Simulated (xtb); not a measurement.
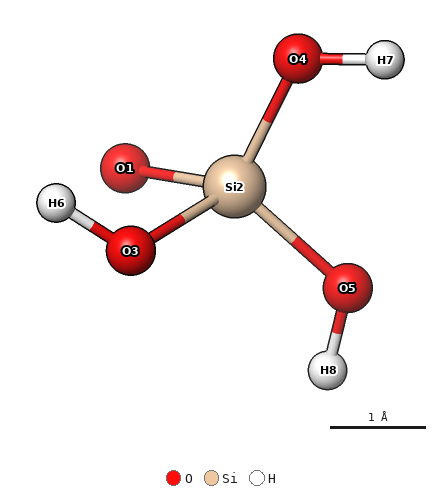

Fig. 1: The structure as given in the input (ball-and-stick view, seen at a tilt; atoms are numbered from 1 in the order of the input).

# Calculation of the molecule and its ions, with input and output: SiH$_{3}$O$_{4}$

- system: SiH$_{3}$O$_{4}$, multiplicity 2
- method: GFN1-xTB (xtb 6.7.1)

The geometry was optimised with GFN2-xTB.

### Input (coord)
```
$coord
     -2.311342920291      0.313052029806      2.465468983016  o
     -0.495958621408      0.094448511709      0.098360244787  si
      2.026032069995     -0.025662480772      2.009496966405  o
     -0.411166610196      2.503584758949     -1.763756981158  o
     -0.461527811417     -2.409533089727     -1.651356071265  o
      2.214815709845      1.300093779220      3.221548405478  h
     -0.077100825885      2.253309431004     -3.516062222001  h
     -0.483977757778     -4.029122864837     -0.863699325260  h
$end
```

Run as:
```bash
xtb coord --vipea --uhf 1 --acc 0.001 --gfn 2 --parallel 1 > xtb.out
```

### Log
```
* xtb version 6.7.1
   ID    Z sym.   atoms
    1    8 o      1, 3-5
    2   14 si     2
    3    1 h      6-8

           -------------------------------------------------
          |                Calculation Setup                |
           -------------------------------------------------

          program call               : xtb coord --vipea --uhf 1 --acc 0.001 --gfn 2 --parallel 1
          coordinate file            : coord
          omp threads                :                     1

           -------------------------------------------------
          |                 G F N 1 - x T B                 |
           -------------------------------------------------

      * Hamiltonian:
        H0-scaling (s, p, d)           1.850000    2.250000    2.000000
        zeta-weighting                 0.000000
      * Dispersion:
        s8                             2.400000
        a1                             0.630000
        a2                             5.000000
        s9                             0.000000
      * Repulsion:
        kExp                           1.500000
        rExp                           1.000000
      * Coulomb:
        alpha                          2.000000
        third order                    atomic
        anisotropic                    false
      * Halogen bond correction:
        rad-scale                      1.300000
        damping                        0.440000

          ...................................................
          :                      SETUP                      :
          :.................................................:
          :  # basis functions                  32          :
          :  # atomic orbitals                  31          :
          :  # shells                           17          :
          :  # electrons                        31          :
          :  # halogen bonds                     0          :
          :  max. iterations                   250          :
          :  Hamiltonian                  GFN1-xTB          :
          :  restarted?                      false          :
          :  GBSA solvation                  false          :
          :  PC potential                    false          :
          :  electronic temp.          300.0000000     K    :
          :  accuracy                    0.0010000          :
          :  -> integral cutoff          0.5500000E+02      :
          :  -> integral neglect         0.1000000E-10      :
          :  -> SCF convergence          0.1000000E-08 Eh   :
          :  -> wf. convergence          0.2000000E-07 e    :
          :  Broyden damping             0.4000000          :
          :  net charge                          0          :
          :  unpaired electrons                  1          :
          ...................................................

 iter      E             dE          RMSdq      gap      omega  full diag
   1    -22.5013487 -0.225013E+02  0.798E+00    9.55       0.0  T
   2    -22.5119100 -0.105612E-01  0.468E+00    9.36       1.0  T
   3    -22.4234783  0.884317E-01  0.274E+00    9.14       1.0  T
   4    -22.5238507 -0.100372E+00  0.349E-01    9.11       1.0  T
   5    -22.5243655 -0.514749E-03  0.168E-01    9.26       1.0  T
   6    -22.5247215 -0.355981E-03  0.463E-02    9.26       1.0  T
   7    -22.5247451 -0.235811E-04  0.691E-03    9.27       5.1  T
   8    -22.5247449  0.124293E-06  0.344E-03    9.26      10.3  T
   9    -22.5247451 -0.166222E-06  0.621E-04    9.27      56.9  T
  10    -22.5247451 -0.410938E-08  0.188E-04    9.27     188.4  T
  11    -22.5247451 -0.369788E-09  0.995E-06    9.27    3553.2  T
  12    -22.5247451 -0.114397E-11  0.102E-06    9.27   34780.6  T
  13    -22.5247451 -0.142109E-13  0.441E-08    9.27  100000.0  T
  14    -22.5247451  0.000000E+00  0.347E-09    9.27  100000.0  T

   *** convergence criteria satisfied after 14 iterations ***

         #    Occupation            Energy/Eh            Energy/eV
      -------------------------------------------------------------
         1        2.0000           -0.7815188             -21.2662
       ...           ...                  ...                  ...
        10        2.0000           -0.5529211             -15.0457
        11        2.0000           -0.5330487             -14.5050
        12        2.0000           -0.5261855             -14.3182
        13        2.0000           -0.5225196             -14.2185
        14        2.0000           -0.5055970             -13.7580
        15        2.0000           -0.4987180             -13.5708
        16        1.0000           -0.4794855             -13.0475 (HOMO)
        17                         -0.1389922              -3.7822 (LUMO)
        18                         -0.1133663              -3.0849
        19                         -0.1072418              -2.9182
        20                         -0.0276138              -0.7514
        21                          0.0594755               1.6184
       ...                                ...                  ...
        31                          1.4019444              38.1488
      -------------------------------------------------------------
                  HL-Gap            0.3404933 Eh            9.2653 eV
             Fermi-level           -0.3991701 Eh          -10.8620 eV

 SCC (total)                   0 d,  0 h,  0 min,  0.021 sec
 SCC setup                      ...        0 min,  0.000 sec (  0.817%)
 Dispersion                     ...        0 min,  0.000 sec (  0.262%)
 classical contributions        ...        0 min,  0.000 sec (  0.129%)
 integral evaluation            ...        0 min,  0.005 sec ( 25.866%)
 iterations                     ...        0 min,  0.006 sec ( 28.539%)
 molecular gradient             ...        0 min,  0.009 sec ( 42.435%)
 printout                       ...        0 min,  0.000 sec (  1.753%)

         :::::::::::::::::::::::::::::::::::::::::::::::::::::
         ::                     SUMMARY                     ::
         :::::::::::::::::::::::::::::::::::::::::::::::::::::
         :: total energy             -22.395830518494 Eh    ::
         :: gradient norm              0.022630074862 Eh/a0 ::
         :: HOMO-LUMO gap              9.265294288245 eV    ::
         ::.................................................::
         :: SCC energy               -22.524745097546 Eh    ::
         :: -> electrostatic           0.122933902110 Eh    ::
         :: repulsion energy           0.131003939735 Eh    ::
         :: dispersion energy         -0.002089360682 Eh    ::
         :: halogen bond corr.         0.000000000000 Eh    ::
         :: add. restraining           0.000000000000 Eh    ::
         :: total charge               0.000000000000 e     ::
         :::::::::::::::::::::::::::::::::::::::::::::::::::::

           -------------------------------------------------
          |        vertical delta SCC IP calculation        |
           -------------------------------------------------

 iter      E             dE          RMSdq      gap      omega  full diag
   1    -21.8352509 -0.218353E+02  0.255E+00    0.52       0.0  T
   2    -21.2224766  0.612774E+00  0.641E+00    0.13       1.0  T
   3    -21.8632812 -0.640805E+00  0.179E+00    0.21       1.0  T
   4    -21.8656259 -0.234471E-02  0.169E+00    0.06       1.0  T
   5    -21.8723904 -0.676450E-02  0.145E+00    0.24       1.0  T
   6    -21.8439743  0.284161E-01  0.183E+00    0.02       1.0  T
   7    -21.7012954  0.142679E+00  0.346E+00    0.09       1.0  T
   8    -21.8495183 -0.148223E+00  0.185E+00    0.51       1.0  T
   9    -21.8670886 -0.175703E-01  0.147E+00    0.30       1.0  T
  10    -21.8775906 -0.105020E-01  0.120E+00    0.21       1.0  T
  11    -21.8783755 -0.784843E-03  0.118E+00    0.20       1.0  T
  12    -21.8994058 -0.210304E-01  0.328E-01    0.10       1.0  T
  13    -21.8999195 -0.513642E-03  0.268E-01    0.10       1.0  T
  14    -21.8998753  0.441277E-04  0.269E-01    0.07       1.0  T
  15    -21.9003557 -0.480348E-03  0.212E-01    0.10       1.0  T
  16    -21.9008878 -0.532127E-03  0.118E-01    0.08       1.0  T
  17    -21.9010666 -0.178764E-03  0.597E-02    0.09       1.0  T
  18    -21.9011189 -0.523666E-04  0.228E-02    0.08       1.5  T
  19    -21.9011272 -0.822054E-05  0.657E-03    0.08       5.4  T
  20    -21.9011279 -0.732703E-06  0.802E-04    0.08      44.1  T
  21    -21.9011279 -0.110049E-07  0.143E-05    0.08    2474.3  T
  22    -21.9011279  0.910916E-10  0.736E-05    0.08     480.1  T
  23    -21.9011279 -0.896883E-10  0.154E-05    0.08    2299.1  T
  24    -21.9011279 -0.393285E-11  0.168E-06    0.08   21027.0  T
  25    -21.9011279 -0.106581E-13  0.873E-07    0.08   40505.5  T
  26    -21.9011279 -0.284217E-13  0.227E-07    0.08  100000.0  T
  27    -21.9011279  0.177636E-13  0.228E-08    0.08  100000.0  T
  28    -21.9011279 -0.426326E-13  0.140E-08    0.08  100000.0  T
     SCC iter.                  ...        0 min,  0.013 sec
     gradient                   ...        0 min,  0.009 sec
------------------------------------------------------------------------
empirical IP shift (eV):    4.8455
delta SCC IP (eV):   12.1240
------------------------------------------------------------------------
           -------------------------------------------------
          |        vertical delta SCC EA calculation        |
           -------------------------------------------------

 iter      E             dE          RMSdq      gap      omega  full diag
   1    -22.7280451 -0.227280E+02  0.421E+00   10.62       0.0  T
   2    -22.8323482 -0.104303E+00  0.181E+00    7.23       1.0  T
   3    -22.8386756 -0.632749E-02  0.137E+00    6.66       1.0  T
   4    -22.8458711 -0.719542E-02  0.800E-01    6.25       1.0  T
   5    -22.8468854 -0.101433E-02  0.189E-01    6.36       1.0  T
   6    -22.8469069 -0.214778E-04  0.308E-02    6.36       1.1  T
   7    -22.8469071 -0.247793E-06  0.770E-03    6.38       4.6  T
   8    -22.8469079 -0.797724E-06  0.125E-03    6.37      28.2  T
   9    -22.8469079 -0.251695E-07  0.138E-04    6.37     255.4  T
  10    -22.8469079 -0.131681E-09  0.593E-05    6.37     596.7  T
  11    -22.8469079 -0.230713E-10  0.133E-05    6.37    2656.2  T
  12    -22.8469079 -0.157740E-11  0.268E-06    6.37   13213.0  T
  13    -22.8469079 -0.781597E-13  0.521E-08    6.37  100000.0  T
  14    -22.8469079  0.213163E-13  0.960E-09    6.37  100000.0  T
     SCC iter.                  ...        0 min,  0.005 sec
     gradient                   ...        0 min,  0.007 sec
------------------------------------------------------------------------
empirical EA shift (eV):    4.8455
delta SCC EA (eV):    3.9210
------------------------------------------------------------------------
           -------------------------------------------------
          |                Property Printout                |
           -------------------------------------------------

    * Orbital Energies and Occupations

         #    Occupation            Energy/Eh            Energy/eV
      -------------------------------------------------------------
         1        2.0000           -0.5408906             -14.7184
       ...           ...                  ...                  ...
         4        2.0000           -0.4241156             -11.5408
         5        2.0000           -0.3984934             -10.8436
         6        2.0000           -0.3913639             -10.6496
         7        2.0000           -0.3633383              -9.8869
         8        2.0000           -0.3212256              -8.7410
         9        2.0000           -0.3127418              -8.5101
        10        2.0000           -0.3054845              -8.3127
        11        2.0000           -0.2995246              -8.1505
        12        2.0000           -0.2850117              -7.7556
        13        2.0000           -0.2622942              -7.1374
        14        2.0000           -0.2047203              -5.5707
        15        2.0000           -0.1937697              -5.2727
        16        2.0000           -0.1642839              -4.4704 (HOMO)
        17                          0.0696369               1.8949 (LUMO)
        18                          0.0849656               2.3120
        19                          0.1203339               3.2745
        20                          0.2133598               5.8058
        21                          0.3011380               8.1944
        22                          0.3218275               8.7574
        23                          0.3998580              10.8807
        24                          0.5221222              14.2077
        25                          0.5801066              15.7855
        26                          0.6373150              17.3422
        27                          0.6748147              18.3626
       ...                                ...                  ...
        31                          1.6551952              45.0402
      -------------------------------------------------------------
                  HL-Gap            0.2339208 Eh            6.3653 eV
             Fermi-level           -0.0473235 Eh           -1.2877 eV

  Mulliken/CM5 charges         n(s)   n(p)   n(d)
     1o    -0.69072 -0.69776   1.684  5.007  0.000
     2si    0.51586  0.48727   0.689  1.507  1.288
     3o    -0.60112 -0.77326   1.647  4.954  0.000
     4o    -0.55222 -0.72524   1.653  4.900  0.000
     5o    -0.56880 -0.74332   1.659  4.910  0.000
     6h     0.29277  0.47784   0.707  0.000  0.000
     7h     0.29768  0.48312   0.702  0.000  0.000
     8h     0.30656  0.49134   0.693  0.000  0.000

Wiberg/Mayer (AO) data.
largest (>0.10) Wiberg bond orders for each atom

 ---------------------------------------------------------------------------
     #   Z sym  total        # sym  WBO       # sym  WBO       # sym  WBO
 ---------------------------------------------------------------------------
     1   8 o    2.008 --     2 si   1.864
     2  14 si   5.351 --     1 o    1.864     4 o    1.185     5 o    1.168
                             3 o    1.082
     3   8 o    2.049 --     2 si   1.082     6 h    0.888
     4   8 o    2.138 --     2 si   1.185     7 h    0.889
     5   8 o    2.122 --     2 si   1.168     8 h    0.882
     6   1 h    0.942 --     3 o    0.888
     7   1 h    0.923 --     4 o    0.889
     8   1 h    0.922 --     5 o    0.882
 ---------------------------------------------------------------------------

Topologies differ in total number of bonds
Writing topology from bond orders to xtbtopo.mol

 dipole moment from electron density (au)
     X       Y       Z
   1.5866  -0.5047  -2.1039  total (Debye):    6.820

           -------------------------------------------------
          | TOTAL ENERGY              -22.717993354942 Eh   |
          | GRADIENT NORM               0.142185535780 Eh/α |
          | HOMO-LUMO GAP               6.365308905700 eV   |
           -------------------------------------------------

------------------------------------------------------------------------
------------------------------------------------------------------------
 total:
 *  cpu-time:     0 d,  0 h,  0 min,  0.082 sec
 * ratio c/w:     0.982 speedup
 SCF:
 *  cpu-time:     0 d,  0 h,  0 min,  0.065 sec
 * ratio c/w:     0.983 speedup
```

### Standard error
```
normal termination of xtb
```

### Summary

```tsv
quantity	value
outcome	converged
electrons treated	31
total energy	−22.395831 hartree
dispersion energy	−0.002089 hartree
basis functions	32
hardware	1 thread of Intel Xeon @ 2.50GHz (Skylake/Cascade Lake), 189 GiB of memory available, shared host
peak memory	0.071 GiB
```

### Notes

Also noted for this run: no spin polarisation: high-spin states lie too high.
